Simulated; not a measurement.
**C₃H₃NSi: density, localisation and related maps**

```xyz
8

C     0.6107    0.1788    2.1958
C     0.4456   -0.0706    1.0131
Si    0.2100   -0.4539   -0.7522
C    -1.1530    0.6203   -1.4207
N    -2.0048    1.2856   -1.8543
H     0.7545    0.4006    3.2393
H     1.4364   -0.1508   -1.5344
H    -0.2072   -1.8671   -0.9424
```

These are results of an electronic-structure code, RKS r2SCAN/def2-SVP, not measurements.

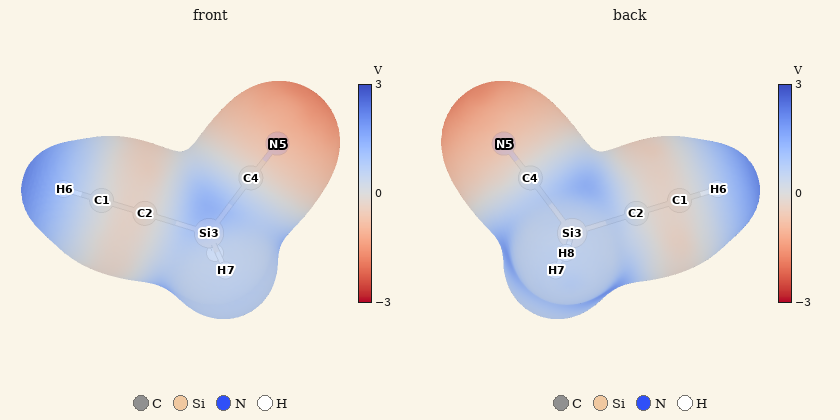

Figure 1. The molecular electrostatic potential painted on the density surface at 0.002 e/bohr³, seen from the front and from behind; the colour scale runs from red (negative) to blue (positive).

### Describe the electrostatic potential map.

The most negative region (about −1.7 V) lies over N5, the most positive (about +2.0 V) over H6. N5 is a likely acceptor of a hydrogen bond.

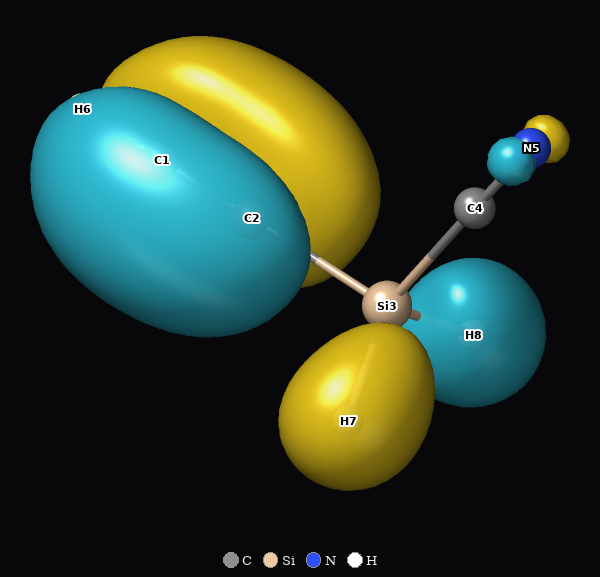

Figure 2. The HOMO at ±0.08 Å⁻³ᐟ² (yellow and cyan are the two phases), seen at a tilt.

### Describe this orbital and give its energy.

It lies mainly on C1 (about 40 %) and C2 (about 40 %); π-bonding across C1–C2. Its energy is −7.83 eV.

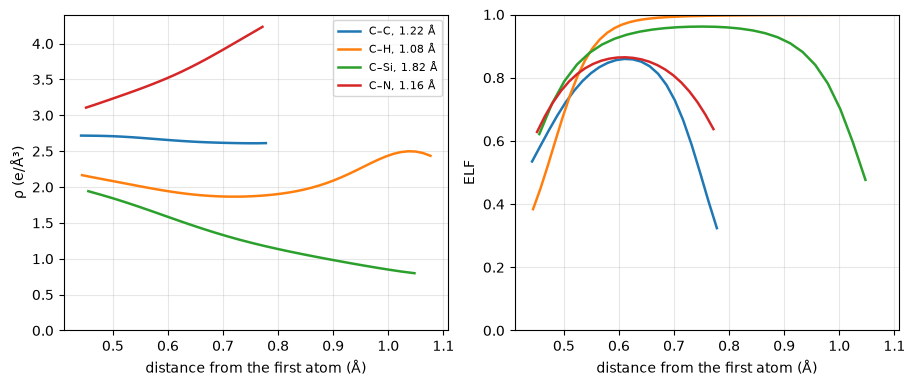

Figure 3. Total electron density and ELF along straight lines between neighbouring atoms. The curves leave out the atomic cores.

### Compare the contacts.

C–C (1.22 Å): ρ is about 2.7 e/Å³ halfway; the ELF peaks at about 0.85 between the atoms (a multiple bond).
C–H (1.08 Å): the density is about 2 e/Å³ at the midpoint; the ELF climbs to about 1 towards the hydrogen, as it does in any bond to H: an ordinary covalent bond to hydrogen.
C–Si (1.82 Å): ρ is about 0.97 e/Å³ halfway; the ELF peaks at about 0.95 between the atoms, as expected for localised, covalent bonding.
C–N (1.16 Å): ρ is about 3.5 e/Å³ halfway; the ELF peaks at about 0.85 between the atoms (a short, multiple covalent bond).

Time and hardware: the r2SCAN/def2-SVP relaxation behind this (8 atoms in its input) took 8.1 s (wall time) on 2 threads of Intel Xeon Platinum 8488C (Sapphire Rapids), with a peak memory of 0.16 GiB. Command: `dft run input.yaml --threads 2 --pin off --max-ram 3072MiB --backend cpu --events-out ev --progress --plain --runs-dir out`. The host was shared, and the program was a development build.
